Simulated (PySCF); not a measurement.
The calculation's input:

```
{"job": {"kind": "nmr", "xc": "PBE0", "basis": "pcSseg-1"}, "charge": 0, "multiplicity": 1}
Si     0.055951     0.002688     0.035949
C      0.099287    -0.063383     1.913955
C     -0.919427     0.321280     2.693236
H      0.988297    -0.481728     2.407309
H     -1.833136     0.744843     2.259181
H     -0.894945     0.233695     3.785844
C      1.837522     0.076165    -0.556444
C      2.233659    -0.336969    -1.766920
H      2.596668     0.519938     0.103703
H      1.522600    -0.786433    -2.470412
H      3.269981    -0.247412    -2.112693
N     -0.968332     1.334170    -0.409164
C     -0.839352     2.695143     0.067831
C      0.171018     3.539427    -0.697660
H     -1.286609     1.291193    -1.373955
H     -1.827190     3.191578     0.039367
H     -0.556969     2.661065     1.132518
H      1.177064     3.094917    -0.642121
H      0.222843     4.564750    -0.297555
H     -0.098702     3.609337    -1.764238
N     -0.696728    -1.339142    -0.771710
C     -0.204991    -2.700295    -0.791526
C     -0.618641    -3.539098     0.410185
H     -1.712615    -1.294493    -0.760486
H     -0.539353    -3.201367    -1.719314
H      0.894904    -2.667271    -0.855102
H     -0.245010    -3.096771     1.346893
H     -0.230925    -4.567590     0.333785
H     -1.716400    -3.600416     0.490075
```

Run with:

```sh
OMP_NUM_THREADS=2 python probes_run.py task.json out
```

Geometry: PBE0-D3(BJ)/def2-SVP.

Method: PySCF 2.14.0, PBE0/pcSseg-1, SCF density, gas phase, non-relativistic.

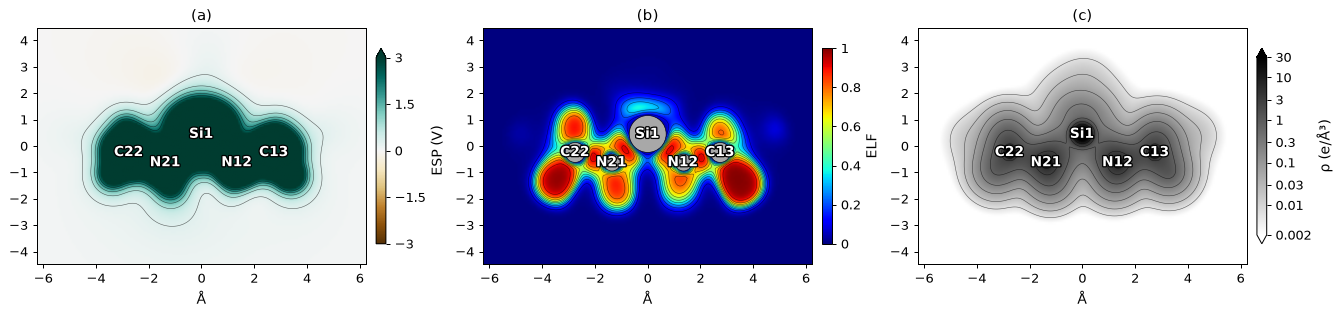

C$_{8}$H$_{18}$N$_{2}$Si (SMILES C=C[Si](C=C)(NCC)NCC). (a) molecular electrostatic potential; (b) electron localisation function; (c) total electron density on the plane of atoms Si1, N21 and C22. Grey discs cover the atomic cores in the ELF map.

> Interpret the plot.

- Atoms in the plane: Si, N and C.
- C–N (1.45 Å): ρ is about 1.9 e/Å³ halfway; the ELF peaks at about 0.95 between the atoms; localised, covalent bonding.
- Si–N (1.74 Å): ρ is about 1.1 e/Å³ halfway; the ELF peaks at about 0.90 between the atoms (a shared but strongly polarised pair).
- The potential has no marked negative region in this plane.

Run time: the PBE0/pcSseg-1 NMR shielding run behind this (29 atoms in its input) took 63 s of wall time on 2 threads of Intel Xeon at 2.6 GHz, with a peak memory of 2.3 GiB. The host was shared, so the time is rough.
